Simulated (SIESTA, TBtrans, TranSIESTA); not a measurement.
# Green-function transport: two K(100) faces with their outer planes 3.2 Å apart, part 2 of 5

How does two K(100) faces with their outer planes 3.2 Å apart carry current as the voltage rises? The current runs along the third cell vector; the first and last atoms are layers of the leads.

SIESTA 5.4.2, TranSIESTA 5.4.2 and TBtrans 5.4.2; PBEsol, numerical atomic orbitals (SZP), PseudoDojo norm-conserving files converted to PSML; Green functions with half-infinite leads (the session's first sound run).

So far. Step 2 (The electrode): SIESTA lists orbital radii in bohr. The longest on the lead's atoms, 10.01 bohr, is 5.30 Å, so two such orbitals overlap up to 10.60 Å; the nearest atoms of layers two apart are 13.72 Å apart. The projectors of the pseudopotentials let the Hamiltonian reach a little farther than the overlap. Step 3 (The junction at zero bias, case first run): The open region is not held to a fixed charge; it ends 0.0022 electron over neutrality, which is small.

### Step 4. T(E) at 0 V, case first run

This step: PBEsol, numerical atomic orbitals (SZP), PseudoDojo norm-conserving files converted to PSML; open system by non-equilibrium Green functions (TBtrans 5.4.2).

T(E) comes from the Green function of the saved Hamiltonian with both leads attached, energy by energy.

The input, TBT.fdf:

```
TS.Voltage 0 eV
%block TBT.k
  10 0 0 0.0
  0 10 0 0.0
  0 0 1 0.0
%endblock TBT.k
%block TBT.Contour.line
  from -1.02 eV to 1.02 eV
  delta 0.04 eV
  method mid-rule
%endblock TBT.Contour.line
TBT.T.Bulk true
TBT.DOS.Gf true
TBT.T.Eig 0
TBT.Elecs.Eta 0.0001 eV
%include DEV.fdf
```

Command:

```console
> OMP_NUM_THREADS=1 mpirun -n 4 tbtrans TBT.fdf > main.tbt0.out
```

Log:

```text
[set-up: chosen lines alone; mixer, timer, moment and ruler lines and repeats of a warning are left out throughout]
                           *  WELCOME TO TBtrans  *
reinit: Reading from file TBT.fdf
reinit: System Label: DEV
tbt: Number of transport k-points = 52
tbt: Electronic temperature (reference)             =  300.0000 K
tbt: No applied bias
tbt:           >> Electrodes <<
tbt: >> Left
tbt:   Chemical shift                               =    0.000000 eV
tbt:   Electronic temperature                       =  300.000000 K
tbt:   Electrode self-energy imaginary Eta          =  0.1000E-03 eV
tbt: >> Right
tbt:   Chemical shift                               =    0.000000 eV
tbt:   Electronic temperature                       =  300.000000 K
tbt:   Electrode self-energy imaginary Eta          =  0.1000E-03 eV
ts:              >> TBtrans contour <<
 Left principal cell is perfect!
 Right principal cell is perfect!
Region (4): [A]-device
  [ 5 -- 8 ]
  [ 1 -- 4 ]
  [ 5 -- 8 ]
  [ 9 -- 12 ]
  [ 5 -- 8 ]
Region (2): [TRI] device region
tbt: [memory] sum of electrode and sparse: 594.500 kB
tbt: Estimated file size of DEV.TBT.nc: 1.006 MB
[...]
Currents (ensure entire Fermi function window):
Left -> Right, V [V] / I [A]:  0.00000     V /  0.00000     A
Left -> Right, V [V] / P [W]:  0.00000     V /  0.00000     W
```

The job ended after 5 s (4 MPI ranks of Arm Neoverse V1, shared host; peak memory 0.17 GiB).

This step gave:

```
transmission at the Fermi level : 1.139
open channels of the lead       : 1.209
conductance                     : 1.132 G₀
conductance per area            : 3.15e14 S/m²
thermopower                     : -3.827 μV/K
```

One spin. Table of transmission by energy, zero at the Fermi level:

| energy (eV) | transmission |
| --- | --- |
| -1.000 | 0.592 |
| -0.800 | 0.655 |
| -0.600 | 0.816 |
| -0.400 | 0.916 |
| -0.200 | 1.00 |
| 0.000 | 1.14 |
| 0.200 | 1.27 |
| 0.400 | 1.36 |
| 0.600 | 1.42 |
| 0.800 | 1.26 |
| 0.840 | 1.39 |
| 0.960 | 1.53 |
| 1.000 | 1.47 |

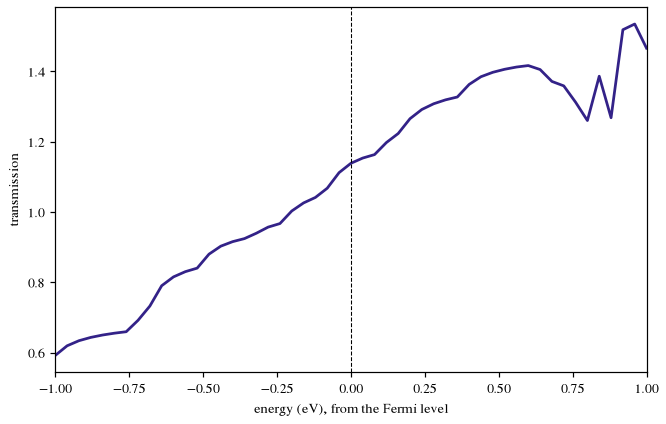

Transmission, plotted against energy.

At the mean Fermi level; k in fractions of b1, b2. Transmission by k, the first 40 of 52 rows:

| k1 | k2 | weight | t |
| --- | --- | --- | --- |
| -0.4 | 0 | 0.02 | 1.744 |
| -0.3 | 0 | 0.02 | 0.9972 |
| -0.2 | 0 | 0.02 | 0.9989 |
| -0.1 | 0 | 0.02 | 0.9994 |
| 0 | 0 | 0.01 | 0.9995 |
| 0.5 | 0 | 0.01 | 1.939 |
| -0.4 | 0.1 | 0.02 | 1.606 |
| -0.3 | 0.1 | 0.02 | 0.9966 |
| -0.2 | 0.1 | 0.02 | 0.9986 |
| -0.1 | 0.1 | 0.02 | 0.9992 |
| 0 | 0.1 | 0.02 | 0.9994 |
| 0.1 | 0.1 | 0.02 | 0.9992 |
| 0.2 | 0.1 | 0.02 | 0.9986 |
| 0.3 | 0.1 | 0.02 | 0.9966 |
| 0.4 | 0.1 | 0.02 | 1.606 |
| 0.5 | 0.1 | 0.02 | 1.929 |
| -0.4 | 0.2 | 0.02 | 0.9855 |
| -0.3 | 0.2 | 0.02 | 0.9947 |
| -0.2 | 0.2 | 0.02 | 0.9975 |
| -0.1 | 0.2 | 0.02 | 0.9986 |
| 0 | 0.2 | 0.02 | 0.9989 |
| 0.1 | 0.2 | 0.02 | 0.9986 |
| 0.2 | 0.2 | 0.02 | 0.9975 |
| 0.3 | 0.2 | 0.02 | 0.9947 |
| 0.4 | 0.2 | 0.02 | 0.9855 |
| 0.5 | 0.2 | 0.02 | 1.887 |
| -0.4 | 0.3 | 0.02 | 0.9708 |
| -0.3 | 0.3 | 0.02 | 0.9893 |
| -0.2 | 0.3 | 0.02 | 0.9947 |
| -0.1 | 0.3 | 0.02 | 0.9966 |
| 0 | 0.3 | 0.02 | 0.9972 |
| 0.1 | 0.3 | 0.02 | 0.9966 |
| 0.2 | 0.3 | 0.02 | 0.9947 |
| 0.3 | 0.3 | 0.02 | 0.9893 |
| 0.4 | 0.3 | 0.02 | 0.9708 |
| 0.5 | 0.3 | 0.02 | 1.692 |
| -0.4 | 0.4 | 0.02 | 0.9074 |
| -0.3 | 0.4 | 0.02 | 0.9708 |
| -0.2 | 0.4 | 0.02 | 0.9855 |
| -0.1 | 0.4 | 0.02 | 1.606 |

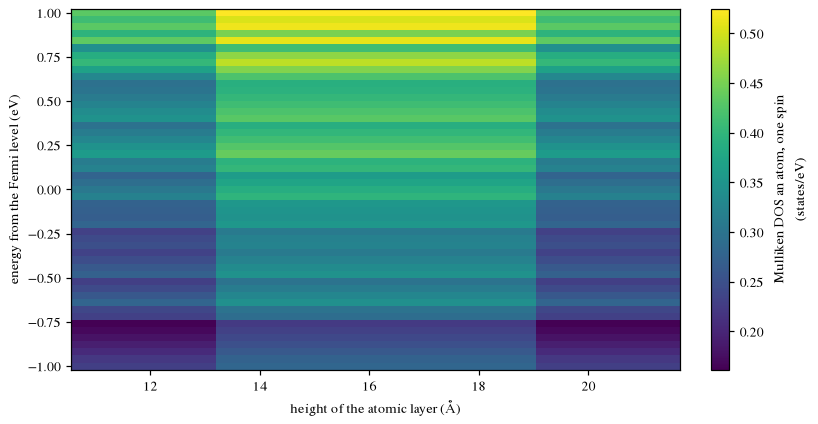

Mulliken DOS an atom, one spin over height of the atomic layer and energy from the Fermi level.

One spin. The open channels of the lead by energy, zero at the Fermi level:

| energy (eV) | open channels of the lead |
| --- | --- |
| -1.000 | 0.689 |
| -0.920 | 0.690 |
| -0.800 | 0.690 |
| -0.720 | 0.809 |
| -0.600 | 0.889 |
| -0.520 | 0.889 |
| -0.400 | 0.969 |
| -0.320 | 1.01 |
| -0.200 | 1.09 |
| -0.120 | 1.13 |
| 0.000 | 1.21 |
| 0.120 | 1.29 |
| 0.200 | 1.37 |
| 0.320 | 1.37 |
| 0.400 | 1.45 |
| 0.480 | 1.45 |
| 0.600 | 1.45 |
| 0.720 | 1.49 |
| 0.800 | 1.33 |
| 0.880 | 1.37 |
| 1.000 | 1.57 |

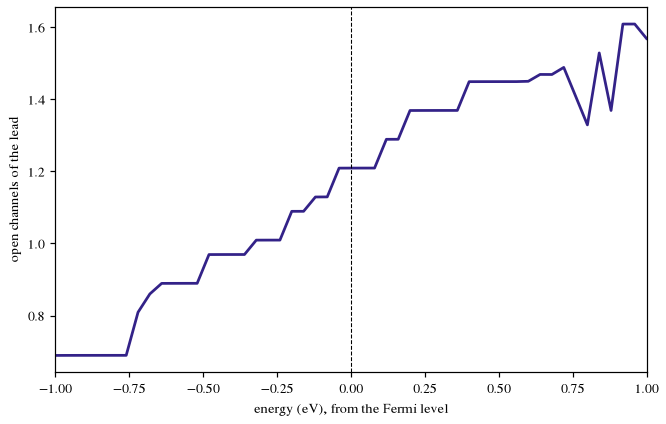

Open channels of the lead, plotted against energy.

One spin; device region. Table of density of states, device by energy, zero at the Fermi level; read off at these points:

| energy (eV) | density of states, device (states/eV) |
| --- | --- |
| -1.000 | 1.02 |
| -0.880 | 0.883 |
| -0.760 | 0.771 |
| -0.640 | 1.24 |
| -0.520 | 1.06 |
| -0.400 | 1.14 |
| -0.280 | 1.13 |
| -0.160 | 1.23 |
| -0.040 | 1.44 |
| 0.000 | 1.39 |
| 0.040 | 1.33 |
| 0.160 | 1.41 |
| 0.200 | 1.60 |
| 0.280 | 1.48 |
| 0.400 | 1.55 |
| 0.520 | 1.43 |
| 0.640 | 1.50 |
| 0.720 | 1.78 |
| 0.760 | 1.70 |
| 0.840 | 1.89 |
| 0.880 | 1.69 |
| 1.000 | 1.91 |

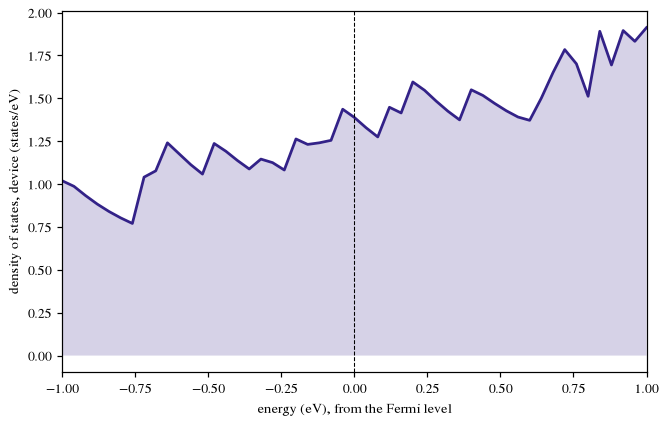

Density of states, device, plotted against energy.

The conductance is 1.13 G0. By hand: With G0 = 2e²/h = 77.48 µS, G = 1.13 × 77.48 µS = 87.7 µS, a resistance of 11.4 kΩ a cell. Mott's formula S = −(π²k²T/3e) d ln T/dE has the factor 7.33 µV/K × eV at 300 K; T(−0.05 eV) = 1.101 and T(+0.05 eV) = 1.156 give a slope of 0.487 per eV and S ≈ -3.57 µV/K, against -3.83 from the full integral. Per area that is a resistance of 0.00318 Ω µm², or 0.189 fΩ m² once the contact resistance of the lead's 1.203 channels (thermal mean) is taken off.

### Step 5. The open system under bias, case first run, bias 0.25 V

This step: PBEsol, numerical atomic orbitals (SZP), PseudoDojo norm-conserving files converted to PSML; open system by non-equilibrium Green functions (TranSIESTA 5.4.2).

The lower lead's level is set to +0.125 eV and the upper one's to -0.125 eV. The run starts from the density of the voltage before, since a large jump in bias often fails to converge.

The input, DEV.fdf:

```
SystemLabel DEV
NumberOfAtoms 12
NumberOfSpecies 1
%block ChemicalSpeciesLabel
  1 19 K
%endblock ChemicalSpeciesLabel
LatticeConstant 1.0 Ang
%block LatticeVectors
  5.280000 0.000000 0.000000
  0.000000 5.280000 0.000000
  0.000000 0.000000 32.240000
%endblock LatticeVectors
AtomicCoordinatesFormat Ang
%block AtomicCoordinatesAndAtomicSpecies
  0.000000 0.000000 1.320000 1
  2.640000 2.640000 3.960000 1
  0.000000 0.000000 6.600000 1
  2.640000 2.640000 9.240000 1
  0.000000 0.000000 11.880000 1
  2.640000 2.640000 14.520000 1
  0.000000 0.000000 17.720000 1
  2.640000 2.640000 20.360000 1
  0.000000 0.000000 23.000000 1
  2.640000 2.640000 25.640000 1
  0.000000 0.000000 28.280000 1
  2.640000 2.640000 30.920000 1
%endblock AtomicCoordinatesAndAtomicSpecies
XC.Functional GGA
XC.Authors PBEsol
PAO.BasisSize SZP
PAO.EnergyShift 0.01 Ry
PAO.SplitNorm 0.15
Mesh.Cutoff 300 Ry
ElectronicTemperature 300 K
Spin non-polarized
MaxSCFIterations 120
SCF.MustConverge true
SCF.DM.Tolerance 0.002
SCF.H.Tolerance 0.03 eV
TS.SCF.DM.Tolerance 0.0001
TS.SCF.H.Tolerance 3.675e-04 Ry
SCF.Mixer.Method Pulay
SCF.Mixer.Weight 0.05
SCF.Mixer.History 4
WriteMullikenPop 1
%block kgrid.MonkhorstPack
  6 0 0 0.0
  0 6 0 0.0
  0 0 2 0.0
%endblock kgrid.MonkhorstPack
%block TS.Elecs
  Left
  Right
%endblock TS.Elecs
%block TS.Elec.Left
  HS ELEC.TSHS
  DM-init bulk
  chemical-potential Left
  semi-inf-direction -A3
  electrode-position 1
  bulk true
  Eta 0.0001 eV
  Out-of-core true
  tbt.Out-of-core false
%endblock TS.Elec.Left
%block TS.Elec.Right
  HS ELEC.TSHS
  DM-init bulk
  chemical-potential Right
  semi-inf-direction +A3
  electrode-position end -1
  bulk true
  Eta 0.0001 eV
  Out-of-core true
  tbt.Out-of-core false
%endblock TS.Elec.Right
%block TS.ChemPots
  Left
  Right
%endblock TS.ChemPots
%block TS.ChemPot.Left
  mu V/2
  contour.eq
    begin
      C-Left
      T-Left
    end
%endblock TS.ChemPot.Left
%block TS.Contour.C-Left
  part circle
  from -60.0 eV + V/2 to -10 kT + V/2
  points 40
  method g-legendre
%endblock TS.Contour.C-Left
%block TS.Contour.T-Left
  part tail
  from prev to inf
  points 10
  method g-fermi
%endblock TS.Contour.T-Left
%block TS.ChemPot.Right
  mu -V/2
  contour.eq
    begin
      C-Right
      T-Right
    end
%endblock TS.ChemPot.Right
%block TS.Contour.C-Right
  part circle
  from -60.0 eV - V/2 to -10 kT - V/2
  points 40
  method g-legendre
%endblock TS.Contour.C-Right
%block TS.Contour.T-Right
  part tail
  from prev to inf
  points 10
  method g-fermi
%endblock TS.Contour.T-Right
TS.Elecs.Neglect.Principal true
TS.Contours.Eq.Pole 2.5 eV
%block TS.Contours.nEq
  neq
%endblock TS.Contours.nEq
%block TS.Contour.nEq.neq
  part line
  from -|V|/2 - 5 kT to |V|/2 + 5 kT
  delta 0.02 eV
  method mid-rule
%endblock TS.Contour.nEq.neq
Diag.ParallelOverK true
SaveElectrostaticPotential true
DM.UseSaveDM true
SolutionMethod transiesta
TS.Voltage 0.25 eV
TS.SCF.dQ.Converge false
TS.Contours.nEq.Eta 0.005 eV
```

Command:

```console
> OMP_NUM_THREADS=1 mpirun -n 4 siesta DEV.fdf > main.scf0.25.out
```

Log:

```text
[set-up: chosen lines alone; mixer, timer, moment and ruler lines and repeats of a warning are left out throughout]
                           *  WELCOME TO SIESTA  *
reinit: Reading from file DEV.fdf
reinit: System Label: DEV
Semicore shell(s) with  8 electrons included in the valence for K
# WARNING: This information might be incomplete!
siesta: System type = bulk
initatomlists: Number of atoms, orbitals, and projectors:     12    96   216
redata: Spin configuration                          = none
redata: Mesh Cutoff                                 =   300.0000 Ry
redata: Max. number of SCF Iter                     =      120
Total number of electrons:   108.000000
siesta: k-grid: Number of k-points = 46
Electrode: Left has very few k-points in the semi-infinite direction, at least 20 is recommended.
ts: Voltage                                         =    0.2500 Volts
ts: Electronic temperature                          =  300.000000 K
ts: Solution method                                 =    BTD
ts:           >> Electrodes <<
ts: >> Left
ts:   Semi-infinite direction for electrode         = negative wrt. E3
ts:   Chemical shift                                =    0.125000 eV
ts:   Electronic temperature                        =  300.000000 K
ts:   Bulk H, S in electrode region                 =    T
ts: >> Right
ts:   Semi-infinite direction for electrode         = positive wrt. E3
ts:   Chemical shift                                =   -0.125000 eV
ts:   Electronic temperature                        =  300.000000 K
ts:   Bulk H, S in electrode region                 =    T
ts:            >> Residual contour <<
ts:    Number of poles                              =   16
ts:    Number of poles                              =   16
ts:          >> Equilibrium contour <<
ts:         >> non-Equilibrium contour <<
 Left principal cell is perfect!
 Right principal cell is perfect!
Attempting to read DM, EDM from TSDE file... Succeeded...
                     *  WELCOME TO TRANSIESTA  *
InitMesh: MESH = 60 x 60 x 360 = 1296000
InitMesh: Mesh cutoff (required, used) =   300.000   344.601 Ry
[...]
transiesta: Charge distribution, target =    108.00000
Total charge                  [Q]  :    108.00229
Device                        [D]  :     35.73833
Left                          [E1] :    35.73407
Left                 / device [C1] :     0.26495
Right                         [E2] :    35.73407
Right                / device [C2] :     0.26495
Other                         [O]  :      0.26593
Excess charge                [dQ]  :  2.28941E-03
ts-q:         D        E1        C1        E2        C2         dQ
ts-q:    35.710    35.734     0.302    35.734     0.132 -0.122E+00
[...]
iscf     Eharris(eV)        E_KS(eV)     FreeEng(eV)     dDmax    Ef(eV) dHmax(eV)
ts-scf:    1   -12929.244737   -12930.512152   -12930.512152  0.034471 -2.801540  3.547025
ts-q:    35.910    35.734     0.237    35.734     0.384  0.265E+00
ts-scf:    2   -12930.872189   -12931.865434   -12931.865434  0.091360 -2.801540  5.773264
ts-q:    35.718    35.734     0.257    35.734     0.263 -0.278E-01
ts-scf:    3   -12930.063764   -12931.293260   -12931.293260  0.061118 -2.801540  0.798052
ts-q:    35.750    35.734     0.269    35.734     0.263  0.154E-01
ts-scf:    4   -12931.647648   -12931.474190   -12931.474190  0.006881 -2.801540  0.229870
ts-q:    35.746    35.734     0.267    35.734     0.254  0.123E-02
ts-scf:    5   -12931.318094   -12931.397984   -12931.397984  0.003643 -2.801540  0.111284
ts-q:    35.749    35.734     0.262    35.734     0.258  0.294E-02
ts-scf:    6   -12931.399419   -12931.398620   -12931.398620  0.001403 -2.801540  0.035902
ts-q:    35.749    35.734     0.260    35.734     0.259  0.142E-02
ts-scf:    7   -12931.376973   -12931.387888   -12931.387888  0.000927 -2.801540  0.027953
ts-q:    35.747    35.734     0.258    35.734     0.261  0.407E-03
ts-scf:    8   -12931.379123   -12931.383522   -12931.383522  0.000734 -2.801540  0.022086
ts-q:    35.749    35.734     0.259    35.734     0.261  0.220E-02
ts-scf:    9   -12931.399005   -12931.391215   -12931.391215  0.000203 -2.801540  0.019490
ts-q:    35.748    35.734     0.258    35.734     0.262  0.208E-02
ts-scf:   10   -12931.390630   -12931.390920   -12931.390920  0.000300 -2.801540  0.010863
ts-q:    35.748    35.734     0.258    35.734     0.262  0.217E-02
ts-scf:   11   -12931.390548   -12931.390719   -12931.390719  0.000154 -2.801540  0.009538
ts-q:    35.748    35.734     0.258    35.734     0.262  0.203E-02
ts-scf:   12   -12931.388430   -12931.389588   -12931.389588  0.000093 -2.801540  0.008965
ts-q:    35.749    35.734     0.257    35.734     0.262  0.186E-02
ts-scf:   13   -12931.381320   -12931.385454   -12931.385454  0.000464 -2.801540  0.005221
ts-q:    35.749    35.734     0.257    35.734     0.261  0.182E-02
ts-scf:   14   -12931.382714   -12931.384092   -12931.384092  0.000295 -2.801540  0.001980
ts-q:    35.749    35.734     0.257    35.734     0.261  0.182E-02
ts-scf:   15   -12931.383678   -12931.383885   -12931.383885  0.000085 -2.801540  0.001753
SCF Convergence by DM+H criterion
max |DM_out - DM_in|         :     0.0000852587
max |H_out - H_in|      (eV) :     0.0017525637
     Q(TS) - Q(dev)          :     0.0018212714
SCF cycle converged after 15 iterations
[...]
siesta: E_KS(eV) =            -9786.4624
[...]
Max    0.134414    constrained
[...]
Max    0.134414    constrained
[...]
transiesta: Charge distribution, target =    108.00000
Total charge                  [Q]  :    108.00182
Device                        [D]  :     35.74912
Left                          [E1] :    35.73407
Left                 / device [C1] :     0.25722
Right                         [E2] :    35.73407
Right                / device [C2] :     0.26142
Other                         [O]  :      0.26593
Excess charge                [dQ]  :  1.82127E-03
[...]
siesta: Final energy (eV):
siesta:  Band Struct. =   -2205.727284
siesta:       Kinetic =    3334.792147
siesta:       Hartree =    3148.405238
siesta:         Edftu =       0.000000
siesta:       Eso     =       0.000000
siesta:    Ext. field =       0.000000
siesta:         Exch. =   -1892.989571
siesta:         Corr. =    -157.717575
siesta:     Bulk bias =       0.000000
siesta:   Exch.-corr. =   -2050.707146
siesta:  Ion-electron =   -9939.216519
siesta:       Ion-ion =   -4279.736091
siesta:       Ekinion =       0.000000
siesta: D3 dispersion =       0.000000
siesta:         Total =   -9786.462372
ts:         E-dN  =      -1.233760
ts:     Band Stru =    -733.621873
ts:       Kinetic =    1111.593298
ts:      Ion-elec =  -10860.939184
ts:         Total =  -12931.383885
siesta:         Fermi =      -2.801540
siesta: Atomic forces (eV/Ang):
siesta:      1    0.000000   -0.000000   -0.007576
siesta:      2   -0.000058   -0.000182   -0.002390
siesta:      3    0.001285   -0.008364    0.029546
siesta:      4    0.001890   -0.010342    0.083059
siesta:      5   -0.000420    0.001739   -0.097933
siesta:      6   -0.000043    0.000511    0.107931
siesta:      7    0.000109    0.000049   -0.134414
siesta:      8    0.000529   -0.002298   -0.063577
siesta:      9   -0.002456    0.012809    0.040478
siesta:     10   -0.000964    0.006313    0.040951
siesta:     11    0.000129   -0.000234    0.003641
siesta:     12   -0.000000    0.000000   -0.008981
siesta: ----------------------------------------
siesta:    Tot   -0.000000    0.000000   -0.009263
[...]
WARNING: BASIS_ENTHALPY and BASIS_HARRIS_ENTHALPY files are deprecated. They will be removed in future releases.
[...]
Mulliken Atomic Populations:
Atom #   charge [q] valence [e]  Species
     1    -0.000000    9.000000  K
     2    -0.000011    9.000011  K
     3    -0.000640    9.000640  K
     4     0.005009    8.994991  K
     5    -0.006470    9.006470  K
     6    -0.001832    9.001832  K
     7     0.000130    8.999870  K
     8    -0.000266    9.000266  K
     9    -0.001708    9.001708  K
    10     0.003898    8.996102  K
    11     0.000068    8.999932  K
    12     0.000000    9.000000  K
--------------------
 Total    -0.001821
[...]
Job completed
Job completed
```

The job ended after 28 s (4 MPI ranks; peak memory 1 GiB).

This step gave:

```
excess charge of the open region : 0.00182 e
```

Electrostatic, planar mean. The potential energy less that at 0 V, bias 0.25 V by z:

| z (Å) | potential energy less that at 0 V, bias 0.25 V (eV) |
| --- | --- |
| 0 | 0.125 |
| 2 | 0.129 |
| 4 | 0.132 |
| 6 | 0.135 |
| 8 | 0.137 |
| 10 | 0.0987 |
| 12 | 0.0252 |
| 14 | 0.00703 |
| 16 | -0.0139 |
| 18 | -0.0413 |
| 20 | -0.0636 |
| 22 | -0.110 |
| 24 | -0.142 |
| 26 | -0.139 |
| 28 | -0.135 |
| 30 | -0.130 |
| 32 | -0.126 |

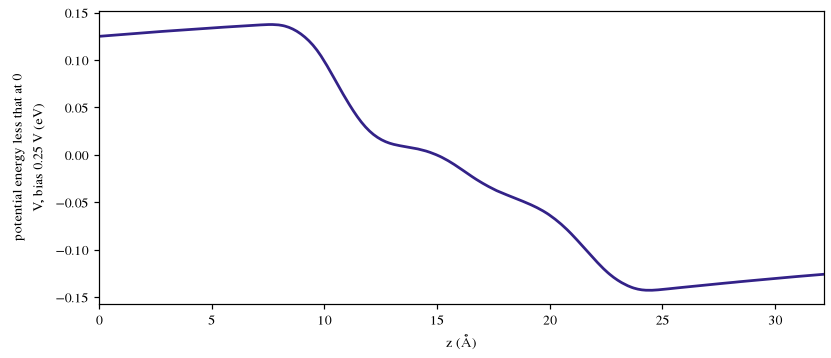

Potential energy less that at 0 V, bias 0.25 V against z.

The open region is not held to a fixed charge; it ends 0.0018 electron over neutrality, which is small. Over a third of the bias falls in the electrode layers or within 2 Å of them; a longer scattering region was not tried.

(Continued in part 3 of 5.)

[Logs are printed without paths, hosts, clocks, repeated set-up lines and the standing remarks that a program may print on its own settings, such as how far it seeks lower states.]

[Hosts, paths, dates, database ids (printed as entryN), source tags and the programs' standing remarks are cut or masked in the printed files.]

[The hand estimate by Mott's formula is printed only where it lies within 25 % of the full integral.]
